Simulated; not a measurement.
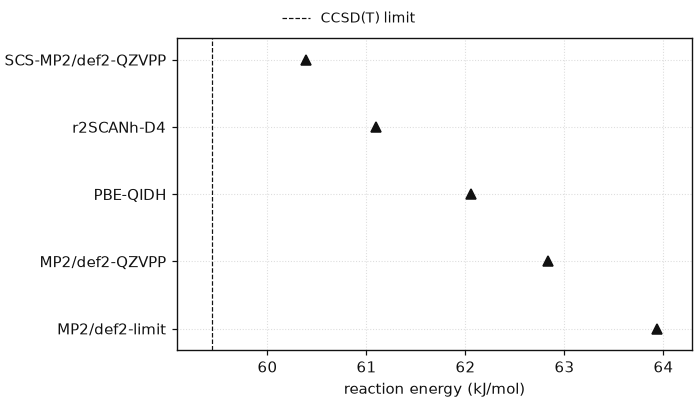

Electronic reaction energy of C₂H₈SSi (CCS[SiH3]) + CH₃BO (B1CO1) → CH₅BOSi ([SiH3]C1BO1) + C₂H₆S (CCS) (SMILES in brackets) at several levels (functionals in def2-TZVPP unless a basis is named), isolated molecules at PBE0-D4 triple-zeta geometries, minima by their frequencies, no zero-point or thermal terms. The line is frozen-core CCSD(T) at the basis limit (MP2 extrapolated from triple and quadruple zeta, plus CCSD(T) less MP2 in a smaller set). PBE-QIDH holds a correlation term that converges slowly with the basis, so part of the distance to the limit is basis error. No dispersion term is added to PBE-QIDH. The distance of SCS-MP2/def2-QZVPP and MP2/def2-QZVPP to the limit includes basis error.

### What range do the values span, the line included?

From 59.4 kJ/mol (CCSD(T) limit) to 63.9 kJ/mol (MP2/def2-limit).

### Which level comes closest to the line (CCSD(T) limit), and which misses most?

Closest SCS-MP2/def2-QZVPP (60.4 kJ/mol), against 59.4 kJ/mol; farthest MP2/def2-limit (63.9 kJ/mol).

Note: one conformer of each flexible molecule.
